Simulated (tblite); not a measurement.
Run report: C$_{7}$H$_{13}$FSi$_{2}$, geometry relaxation

System: C$_{7}$H$_{13}$FSi$_{2}$, SMILES C#CCC[Si]1(CF)C[SiH2]C1.
Method: GFN2-xTB geometry optimisation, gas phase (tblite 0.8.0).

It belongs to a series of runs on one base structure; here: CH2 inserted into a Si-F bond.

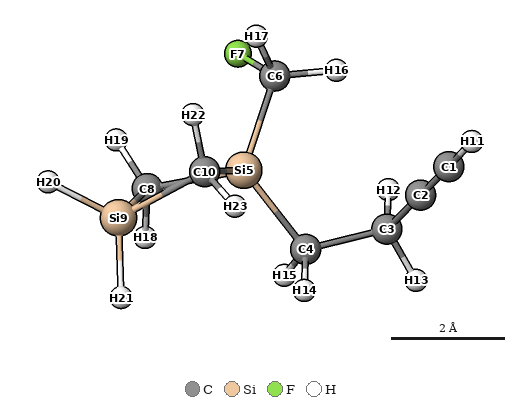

Fig. 1: The input geometry (ball-and-stick view, seen on its broad side; atoms are numbered from 1 in the order of the input).

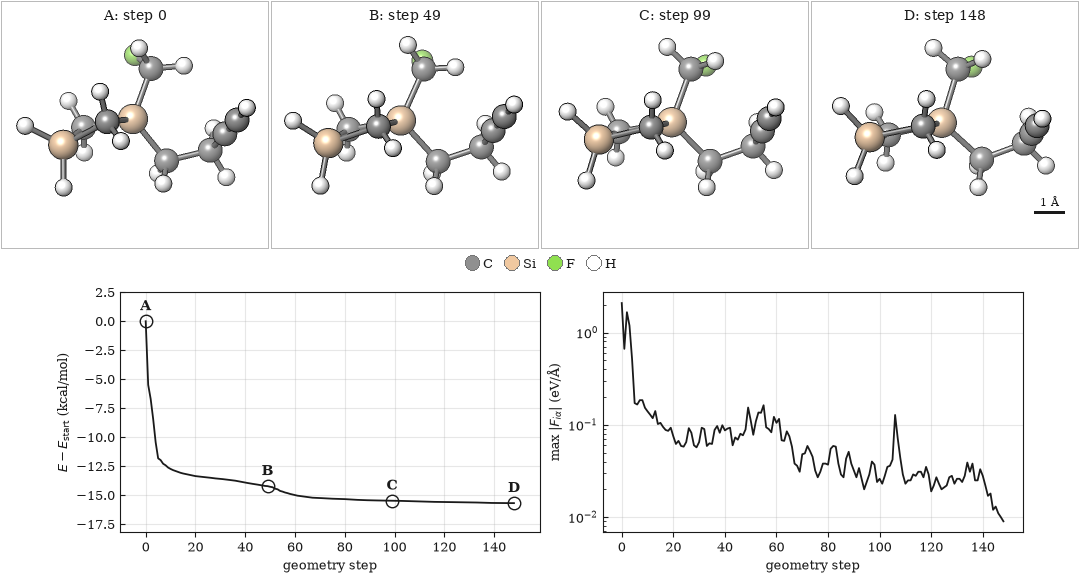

Fig. 2: Frames of the relaxation (ball-and-stick view, seen at a tilt) above the curves, on which the letters mark them (steps are counted from 0).

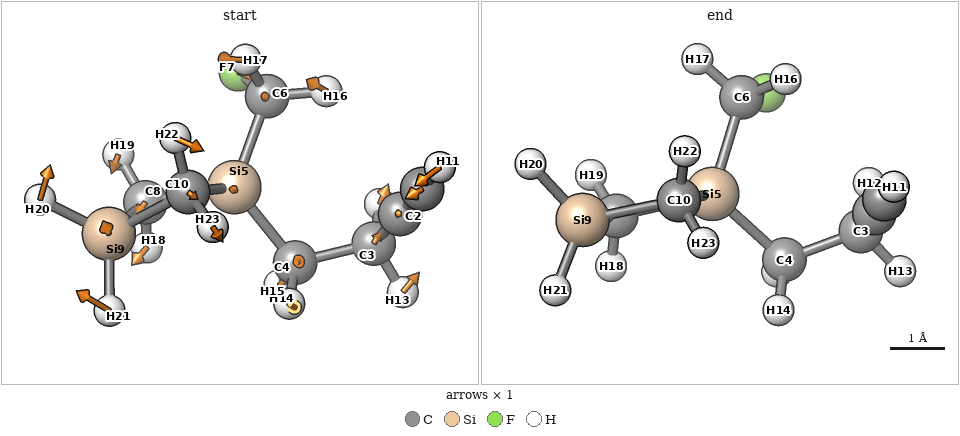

Fig. 3: Before (left) and after (right) the relaxation, at one scale (ball-and-stick view, seen at a tilt). The orange arrows give the displacements, at true length. The energy falls by 15.7 kcal/mol in 148 geometry steps. The largest force component goes from 2.1 to 0.009 eV/Å. The atom that moves furthest after the best rigid fit is H17 (1.02 Å). By element the largest moves are H 1.02 Å, F 1.01 Å, C 0.44 Å, Si 0.40 Å. Among the contacts that change: Si5–C6 1.842 → 1.925 Å, Si9–C10 1.854 → 1.918 Å, Si5–C10 1.859 → 1.920 Å, C4–Si5 1.847 → 1.907 Å. Among the angles that change: C4–Si5–C6 116.8° → 109.5°, H22–C10–H23 112.6° → 106.5°, F7–C6–H16 112.2° → 106.3°. (Atoms are counted from 1 in the order of the input.)

These pictures come from the run below.

### Input
```
{"job": {"kind": "relax", "xc": "GFN2-xTB", "basis": "xTB"}, "charge": 0, "multiplicity": 1}
C      3.316700    -0.746100     0.921200
C      2.684100    -0.778300    -0.095800
C      1.926300    -0.812600    -1.317700
C      0.446400    -0.984900    -1.098700
Si    -0.348000     0.321900    -0.063000
C      0.489200     1.961700    -0.007500
F     -0.131400     2.854200    -0.865200
C     -2.127600     0.528800    -0.571800
Si    -2.652500    -0.497200     0.895400
C     -0.961400    -0.223300     1.605400
H      3.843300    -0.715100     1.828300
H      2.047900     0.145300    -1.874000
H      2.248000    -1.614200    -1.997200
H      0.321400    -1.958200    -0.580000
H     -0.056400    -1.010400    -2.074000
H      1.582700     1.911300    -0.176900
H      0.336700     2.368100     1.028700
H     -2.364100    -0.002300    -1.539400
H     -2.523900     1.563400    -0.586400
H     -3.745500     0.154800     1.604800
H     -2.864900    -1.902800     0.627400
H     -0.956700     0.610100     2.326500
H     -0.514900    -1.147300     2.019700
```

The first line tells a small driver script what to run in tblite; the rest is the geometry in Å.

Command:
```bash
OMP_NUM_THREADS=1 python <driver script> task.json out
```

### What the program printed
```
step      E/eV     max force
  0    -806.95301    2.405
  1    -807.19071    0.718
  2    -807.24353    1.985
  3    -807.31831    1.362
  4    -807.40533    0.613
  5    -807.46550    0.235
  6    -807.47208    0.223
  7    -807.48564    0.198
  8    -807.49154    0.225
  9    -807.49991    0.217
 10    -807.50514    0.164
 11    -807.50955    0.134
 12    -807.51294    0.168
 13    -807.51647    0.157
 14    -807.51956    0.110
 15    -807.52209    0.121
 16    -807.52413    0.108
 17    -807.52616    0.116
 18    -807.52838    0.109
 19    -807.53044    0.109
 20    -807.53195    0.087
 21    -807.53309    0.080
 22    -807.53411    0.095
 23    -807.53510    0.079
 24    -807.53604    0.072
 25    -807.53700    0.068
 26    -807.53814    0.102
 27    -807.53941    0.108
 28    -807.54053    0.073
 29    -807.54138    0.063
 30    -807.54219    0.066
 31    -807.54324    0.101
 32    -807.54448    0.104
 33    -807.54566    0.068
 34    -807.54668    0.065
 35    -807.54772    0.076
 36    -807.54905    0.100
 37    -807.55072    0.111
 38    -807.55245    0.098
 39    -807.55409    0.104
 40    -807.55587    0.113
 41    -807.55778    0.105
 42    -807.55951    0.098
 43    -807.56093    0.079
 44    -807.56229    0.091
 45    -807.56382    0.089
 46    -807.56551    0.084
 47    -807.56716    0.085
 48    -807.56871    0.090
 49    -807.56949    0.158
 50    -807.57179    0.129
 51    -807.57363    0.093
 52    -807.57899    0.149
 53    -807.58122    0.140
 54    -807.58728    0.161
 55    -807.58985    0.208
 56    -807.59325    0.109
 57    -807.59559    0.110
 58    -807.59850    0.116
 59    -807.60082    0.152
 60    -807.60335    0.121
 61    -807.60508    0.130
 62    -807.60640    0.083
 63    -807.60759    0.076
 64    -807.60938    0.101
 65    -807.61068    0.084
 66    -807.61202    0.062
 67    -807.61264    0.051
 68    -807.61298    0.048
 69    -807.61333    0.041
 70    -807.61381    0.057
 71    -807.61440    0.049
 72    -807.61496    0.060
 73    -807.61566    0.056
 74    -807.61613    0.046
 75    -807.61645    0.036
 76    -807.61671    0.038
 77    -807.61701    0.038
 78    -807.61731    0.042
 79    -807.61761    0.043
 80    -807.61797    0.043
 81    -807.61855    0.062
 82    -807.61929    0.067
 83    -807.61999    0.075
 84    -807.62042    0.053
 85    -807.62070    0.036
 86    -807.62095    0.029
 87    -807.62128    0.047
 88    -807.62168    0.056
 89    -807.62207    0.040
 90    -807.62238    0.036
 91    -807.62259    0.034
 92    -807.62278    0.043
 93    -807.62295    0.037
 94    -807.62309    0.021
 95    -807.62320    0.027
 96    -807.62334    0.032
 97    -807.62353    0.046
 98    -807.62377    0.044
 99    -807.62397    0.027
100    -807.62410    0.028
101    -807.62423    0.026
102    -807.62441    0.036
103    -807.62468    0.041
104    -807.62498    0.037
105    -807.62523    0.046
106    -807.62538    0.138
107    -807.62559    0.092
108    -807.62585    0.060
109    -807.62652    0.035
110    -807.62670    0.031
111    -807.62695    0.034
112    -807.62719    0.036
113    -807.62750    0.039
114    -807.62779    0.041
115    -807.62803    0.032
116    -807.62824    0.034
117    -807.62843    0.028
118    -807.62862    0.041
119    -807.62878    0.036
120    -807.62890    0.022
121    -807.62899    0.023
122    -807.62908    0.029
123    -807.62919    0.029
124    -807.62930    0.027
125    -807.62940    0.028
126    -807.62952    0.024
127    -807.62965    0.031
128    -807.62979    0.035
129    -807.62992    0.026
130    -807.63004    0.029
131    -807.63018    0.030
132    -807.63038    0.030
133    -807.63064    0.032
134    -807.63096    0.040
135    -807.63129    0.035
136    -807.63161    0.046
137    -807.63188    0.038
138    -807.63210    0.026
139    -807.63227    0.038
140    -807.63241    0.031
141    -807.63253    0.030
142    -807.63265    0.021
143    -807.63274    0.019
144    -807.63280    0.014
145    -807.63285    0.017
146    -807.63289    0.013
147    -807.63291    0.011
148    -807.63293    0.010
```

### Trajectory as extended XYZ (Å, eV, eV/Å), 5 of the 149 frames kept, from step=0 to step=148
```
23
Properties=species:S:1:pos:R:3:forces:R:3 step=0 energy=-806.95301
C     3.3167   -0.7461    0.9212   -0.1310   0.0030  -0.0510
C     2.6841   -0.7783   -0.0958    0.1840  -0.0540   0.1240
C     1.9263   -0.8126   -1.3177    0.2540   0.6620  -1.1810
C     0.4464   -0.9849   -1.0987   -0.1190  -1.3950   0.0050
Si   -0.3480    0.3219   -0.0630   -0.0700  -0.0350  -0.2240
C     0.4892    1.9617   -0.0075    0.8420   1.4220   1.1420
F    -0.1314    2.8542   -0.8652    0.5680  -0.0660   0.0510
C    -2.1276    0.5288   -0.5718   -1.1930   0.0580  -2.0870
Si   -2.6525   -0.4972    0.8954   -1.5850  -0.0720   0.4670
C    -0.9614   -0.2233    1.6054    0.9050  -0.6370   1.7680
H     3.8433   -0.7151    1.8283    0.0190  -0.0070  -0.0380
H     2.0479    0.1453   -1.8740    0.2900  -0.3990   0.3100
H     2.2480   -1.6142   -1.9972    0.3620   0.0700   0.2710
H     0.3214   -1.9582   -0.5800   -0.2500   0.3310  -0.4930
H    -0.0564   -1.0104   -2.0740    0.1490  -0.2800   0.2260
H     1.5827    1.9113   -0.1769   -0.5910   0.4250  -0.2170
H     0.3367    2.3681    1.0287    0.2560   0.0110  -0.8030
H    -2.3641   -0.0023   -1.5394    0.0170   0.9790   0.7570
H    -2.5239    1.5634   -0.5864    0.2130  -0.7730  -0.2340
H    -3.7455    0.1548    1.6048   -0.1490  -0.1140   0.1650
H    -2.8649   -1.9028    0.6274   -0.1250  -0.2580  -0.1040
H    -0.9567    0.6101    2.3265    0.2080  -0.6990  -0.0350
H    -0.5149   -1.1473    2.0197   -0.0560   0.8280   0.1800
23
Properties=species:S:1:pos:R:3:forces:R:3 step=37 energy=-807.55072
C     3.2966   -0.7056    0.9602   -0.0070   0.0110   0.0020
C     2.7061   -0.7100   -0.0806    0.0060  -0.0080   0.0200
C     1.9950   -0.7521   -1.3396   -0.0280  -0.0140  -0.0100
C     0.4932   -0.9777   -1.1462   -0.0920   0.0150   0.0240
Si   -0.4183    0.3452   -0.1027   -0.0480  -0.0280   0.0270
C     0.5628    1.9990   -0.0244    0.0140   0.0130   0.0020
F     0.1670    2.8582   -1.0316    0.0110  -0.0110  -0.0640
C    -2.2759    0.4777   -0.5811    0.0380   0.0050  -0.0150
Si   -2.7919   -0.4979    0.9890   -0.0260   0.0040  -0.0550
C    -0.9899   -0.3067    1.6122    0.0430  -0.0280   0.0040
H     3.8244   -0.6946    1.8659   -0.0060   0.0090   0.0230
H     2.1689    0.1797   -1.8833   -0.0100   0.0340   0.0000
H     2.4093   -1.5683   -1.9382    0.0440  -0.0310  -0.0440
H     0.3413   -1.9472   -0.6699    0.0080  -0.0050   0.0020
H     0.0298   -1.0448   -2.1313    0.0080   0.0200  -0.0230
H     1.6346    1.8441   -0.1495    0.0510   0.0270  -0.0060
H     0.4097    2.5410    0.9090   -0.0670  -0.0110   0.0560
H    -2.5566    0.0334   -1.5320   -0.0020   0.0090   0.0200
H    -2.6525    1.4978   -0.5915    0.0320  -0.0330  -0.0080
H    -3.8057    0.1507    1.8211   -0.0190  -0.0420  -0.0050
H    -3.1450   -1.8905    0.6821    0.0000   0.0970   0.0540
H    -0.8979    0.4134    2.4209    0.0270  -0.0020  -0.0270
H    -0.5097   -1.2176    1.9513    0.0240  -0.0330   0.0230
23
Properties=species:S:1:pos:R:3:forces:R:3 step=74 energy=-807.61613
C     3.1037   -0.6161    1.0490   -0.0090  -0.0180  -0.0120
C     2.6252   -0.6435   -0.0480    0.0310  -0.0180  -0.0020
C     2.0305   -0.6676   -1.3672   -0.0120   0.0000  -0.0020
C     0.5263   -0.9550   -1.3015   -0.0050  -0.0040  -0.0030
Si   -0.4097    0.2355   -0.1389   -0.0090   0.0190  -0.0160
C     0.5077    1.9248   -0.0576    0.0080  -0.0060  -0.0060
F     0.7230    2.4023   -1.3392   -0.0080   0.0120   0.0080
C    -2.2825    0.4492   -0.5093   -0.0060  -0.0040  -0.0180
Si   -2.7641   -0.3990    1.1414    0.0020   0.0240   0.0050
C    -0.8959   -0.4734    1.5782   -0.0090   0.0000  -0.0150
H     3.5350   -0.5966    2.0048   -0.0030  -0.0030   0.0070
H     2.1952    0.3019   -1.8446    0.0090   0.0010   0.0060
H     2.5339   -1.4311   -1.9696    0.0040   0.0150   0.0050
H     0.3727   -1.9817   -0.9675   -0.0140  -0.0020   0.0230
H     0.1187   -0.8905   -2.3109    0.0030   0.0110  -0.0110
H     1.4921    1.8501    0.4081   -0.0210   0.0090   0.0220
H    -0.0760    2.6885    0.4598    0.0210   0.0080   0.0050
H    -2.6489   -0.0379   -1.4070   -0.0090  -0.0450  -0.0070
H    -2.5991    1.4863   -0.5775   -0.0040   0.0030   0.0120
H    -3.5782    0.4172    2.0437    0.0120   0.0040   0.0000
H    -3.3860   -1.7109    0.9577    0.0120  -0.0130   0.0070
H    -0.6142    0.1439    2.4263    0.0050   0.0000  -0.0130
H    -0.5142   -1.4695    1.7796    0.0020   0.0070   0.0080
23
Properties=species:S:1:pos:R:3:forces:R:3 step=111 energy=-807.62695
C     3.0767   -0.7615    1.0704   -0.0120  -0.0110   0.0010
C     2.6134   -0.7029   -0.0318   -0.0020  -0.0220   0.0020
C     2.0416   -0.6438   -1.3602    0.0060  -0.0030  -0.0010
C     0.5316   -0.9028   -1.3449    0.0000   0.0020   0.0140
Si   -0.4226    0.2623   -0.1739   -0.0020   0.0010   0.0040
C     0.4665    1.9652   -0.0534    0.0080   0.0070   0.0030
F     0.7685    2.4492   -1.3139   -0.0110   0.0050   0.0050
C    -2.3063    0.3634   -0.5385   -0.0050   0.0040   0.0010
Si   -2.7354   -0.3702    1.1808   -0.0050   0.0070   0.0090
C    -0.8575   -0.4149    1.5693    0.0030   0.0020  -0.0020
H     3.4917   -0.8156    2.0325   -0.0070   0.0100  -0.0080
H     2.2365    0.3437   -1.7859    0.0160   0.0010   0.0070
H     2.5398   -1.3893   -1.9883    0.0250   0.0150  -0.0170
H     0.3479   -1.9356   -1.0445   -0.0090   0.0060  -0.0120
H     0.1564   -0.7961   -2.3642    0.0020  -0.0090   0.0220
H     1.4160    1.8882    0.4813    0.0020   0.0020  -0.0120
H    -0.1439    2.7301    0.4317   -0.0120  -0.0240  -0.0200
H    -2.6425   -0.2422   -1.3751    0.0090   0.0050  -0.0090
H    -2.6876    1.3653   -0.7119   -0.0010   0.0040   0.0120
H    -3.5245    0.5087    2.0450    0.0090   0.0040   0.0010
H    -3.3543   -1.6943    1.1068   -0.0050  -0.0080   0.0100
H    -0.5513    0.2236    2.3927   -0.0140   0.0050   0.0030
H    -0.4654   -1.4035    1.7861    0.0070  -0.0030  -0.0120
23
Properties=species:S:1:pos:R:3:forces:R:3 step=148 energy=-807.63293
C     2.9820   -0.9749    1.1399    0.0000   0.0050   0.0020
C     2.5909   -0.7970    0.0229   -0.0020  -0.0090   0.0030
C     2.0912   -0.5979   -1.3205    0.0020   0.0000   0.0000
C     0.5814   -0.8485   -1.4009    0.0000   0.0010   0.0000
Si   -0.4233    0.2542   -0.2131    0.0010   0.0010   0.0040
C     0.3727    2.0047   -0.1321   -0.0010   0.0010  -0.0020
F     0.6496    2.4742   -1.4037   -0.0010   0.0040   0.0020
C    -2.3185    0.2916   -0.5296   -0.0030  -0.0030   0.0030
Si   -2.6872   -0.3257    1.2494   -0.0010   0.0010  -0.0040
C    -0.7945   -0.3995    1.5532    0.0040   0.0000  -0.0010
H     3.3393   -1.1258    2.1144   -0.0020   0.0010   0.0020
H     2.3099    0.4265   -1.6317    0.0000   0.0070  -0.0040
H     2.6218   -1.2740   -1.9987    0.0020  -0.0070   0.0040
H     0.3787   -1.8969   -1.1785   -0.0040  -0.0040   0.0000
H     0.2594   -0.6744   -2.4285   -0.0060   0.0040  -0.0020
H     1.3225    2.0012    0.4073   -0.0010  -0.0010  -0.0010
H    -0.2880    2.7402    0.3304    0.0010   0.0050  -0.0010
H    -2.6593   -0.3802   -1.3121    0.0020  -0.0010   0.0000
H    -2.7282    1.2696   -0.7638    0.0020   0.0000  -0.0020
H    -3.3943    0.6481    2.0830    0.0050  -0.0010   0.0040
H    -3.3599   -1.6239    1.3112    0.0000  -0.0020  -0.0030
H    -0.4387    0.2317    2.3620    0.0010  -0.0010   0.0000
H    -0.4123   -1.3964    1.7496    0.0010  -0.0010  -0.0020
```

### Results in brief

- outcome: converged
- total energy: −807.6329 eV
- hardware: 1 CPU thread, shared host
- wall time: 1.6 s
- peak memory: 0.18 GiB

Hardware: one thread of Arm Neoverse V2. The machine was shared with other jobs.
